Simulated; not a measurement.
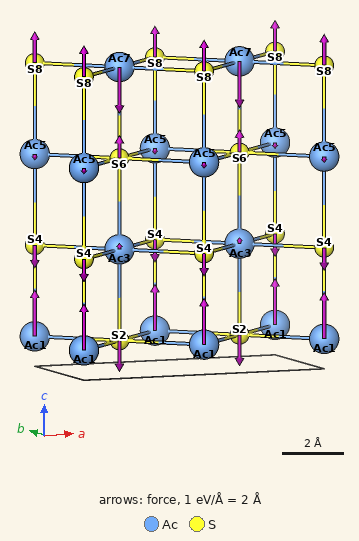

Starting geometry of a slab of composition AcS (cut from the Fm-3m phase) with the computed forces as purple arrows. Style: ball-and-stick. Shown: the 2 × 1 repeat of the cell, outlined in the plane, without the vacuum, slightly off an axis.

The slab is the (1 0 0) face of AcS.

These are results of DFT PBE, scalar-relativistic, plane waves, PAW, not measurements. Settings: plane-wave cutoff 600 eV; k-point mesh 8 × 8 × 1; occupations gaussian; smearing width 0.1 eV; no spin polarisation; dipole correction; atoms relaxed in a fixed cell; force threshold 0.02 eV/Å; at most 60 steps.

Question: What follows when this structure is relaxed?

Answer: It isn't relaxed: the largest force vector, on Ac atoms, is 0.79 eV/Å. The atoms end up moving mostly along the starting forces (cosine between the two patterns 0.87). The largest moves relative to the structure's centre, 0.16 Å, are those of Ac1 and Ac7. Ac1 goes along the normal (+c). Largest moves by element: Ac 0.16 Å, S 0.10 Å. The cell doesn't change. Near-neighbour distances that change, for instance: Ac1–S4 3.045 → 2.908 Å, Ac5–S8 3.045 → 3.139 Å, Ac3–S6 3.045 → 3.030 Å, Ac1–S2 3.045 → 3.056 Å. Bond angles that change, for instance: S2–Ac1–S2 180.0° → 170.3°, Ac1–S2–Ac1 180.0° → 170.3°, S2–Ac1–S4 90.0° → 94.8°. The energy falls by 0.180 eV per cell of the calculation in 3 geometry steps. Largest force component: 0.79 eV/Å at the start, 0.0076 eV/Å at the end. The run took 7 min on 2 threads of Arm Neoverse N1 (shared host), peak memory 1.7 GiB.
